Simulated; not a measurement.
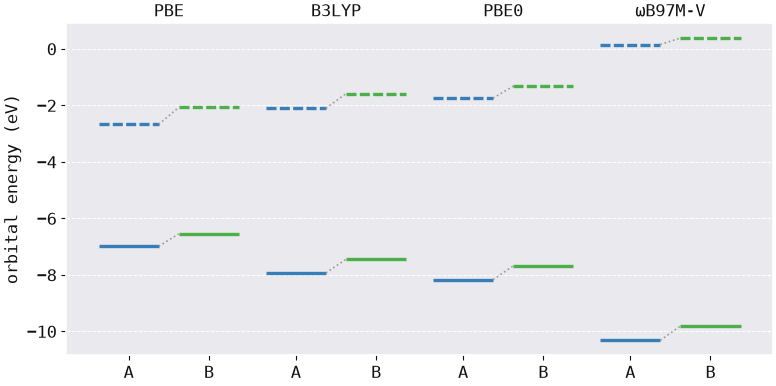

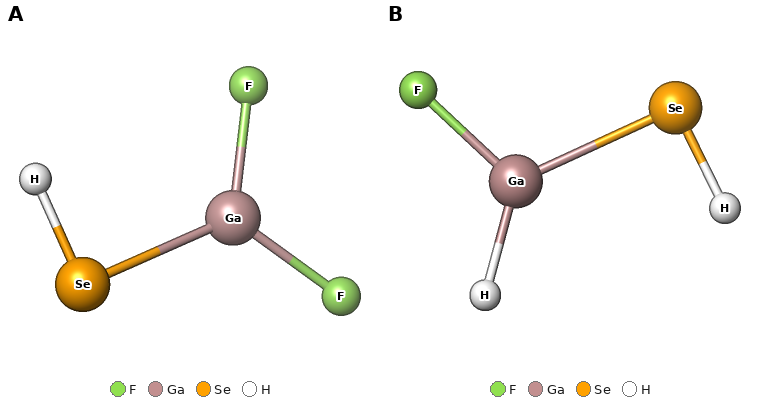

One change: A, GaHSeF₂ (SMILES [F][Ga]([F])[SeH]), becomes B, GaH₂SeF (SMILES [F][GaH][SeH]). F on Ga is replaced by H. HOMO (solid) and LUMO (dashed) computed in def2-TZVPP at PBE0-D4/def2-TZVP geometries, both minima by their frequencies, gas phase. Empty levels above zero depend strongly on the basis.

Q: What does the change do to HOMO and LUMO?

A: PBE: the HOMO rises by 0.43 eV, the LUMO rises by 0.60 eV, and the separation goes from 4.31 to 4.48 eV. B3LYP: the HOMO rises by 0.49 eV, the LUMO rises by 0.52 eV, and the separation goes from 5.83 to 5.86 eV. PBE0: the HOMO rises by 0.49 eV, the LUMO rises by 0.43 eV, and the separation goes from 6.42 to 6.36 eV. ωB97M-V: the HOMO rises by 0.50 eV, the LUMO rises by 0.23 eV, and the separation goes from 10.47 to 10.20 eV.

Q: Do the functionals agree on the effect?

A: They agree on the direction for both levels; the HOMO shift lies between 0.43 and 0.50 eV and the LUMO shift between 0.23 and 0.60 eV, while the separations themselves differ by up to 6.2 eV between functionals.
